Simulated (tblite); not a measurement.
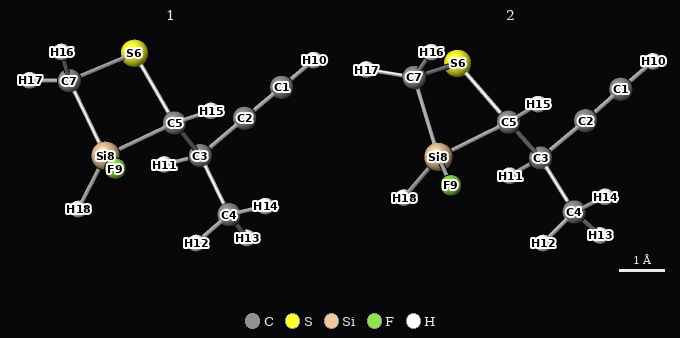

Two geometries of C6H9FSSi, drawn at one scale. One is the start of a relaxation, the other its converged end. Style: ball-and-stick. Shown at a tilt.

The calculation used GFN2-xTB geometry optimisation, gas phase (tblite 0.8.0). 

Question: Which geometry has the lower energy?

Answer: Structure 1 is the relaxed one. H17 moves most after the best rigid fit: 0.78 Å. By element the largest moves are H 0.78 Å, S 0.58 Å, F 0.54 Å, Si 0.29 Å, C 0.25 Å. Some distances before and after: Si8–H18 1.499 → 1.450 Å, C7–Si8 1.863 → 1.900 Å, C1–H10 1.078 → 1.049 Å, C2–C3 1.481 → 1.453 Å. Among the angles between lasting bonds that change: F9–Si8–H18 113.1° → 106.5°, S6–C5–Si8 86.3° → 92.4°, C5–S6–C7 83.4° → 88.6°. Groups turn about C7–Si8 by about 30°, S6–C7 by about 30°, C5–S6 by about 30°. The energy falls by 0.336 eV in 92 geometry steps.

Timing: a run of the GFN2-xTB geometry optimisation behind this (18 atoms in its input) needed 1.4 s on one thread of Arm Neoverse N1, with a peak memory of 0.18 GiB. The host was shared with other jobs.
